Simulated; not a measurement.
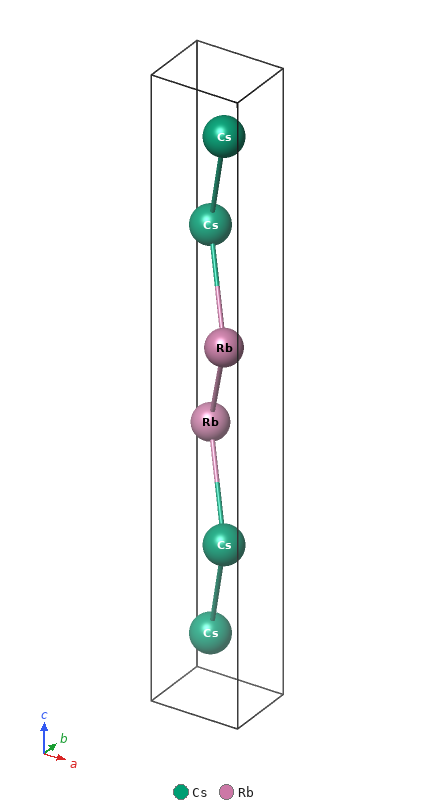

An orthographic ball-and-stick view of the structure, slightly off an axis. The parallelepiped is the conventional unit cell.

Cs2Rb, space group P-3m1 (No. 164), a = 5.336 Å, b = 5.336 Å, c = 25.942 Å, α = 90.00°, β = 90.00°, γ = 120.00°. It derives from a structure type filled with these elements by a generator (whether the compound takes this form wasn't checked). Earlier steps of the study may have refined or changed the cell and positions. An electronic-structure calculation with the program was run on it.

This one geometry was computed with an electronic-structure code (DFT, plane waves, PAW) at three levels of theory: PBE, PBEsol and r2SCAN.

> How does the band gap change with the level of theory?

All levels give a metal.

> Collect the results in a table.

| level | cutoff (eV) | k-mesh of the run's cell | gap (eV) | pressure (GPa) |
| --- | --- | --- | --- | --- |
| PBE | 420 | 12×12×2 | metal | 0.0 |
| PBEsol | 420 | 12×12×2 | metal | -0.1 |
| r2SCAN | 500 | 12×12×2 | metal | 0.2 |

Gaps are taken on the k-mesh, the band path or extra points of each run.

Wall times with 6 atoms in the input: PBEsol single point, 4.8 min; PBE single point, 5 min; r2SCAN single point, 8.4 min. They ran on one thread of Intel Xeon Platinum 8259CL (Skylake/Cascade Lake). Each time covers all that its run computed. The hosts were shared, and the program was a development build.
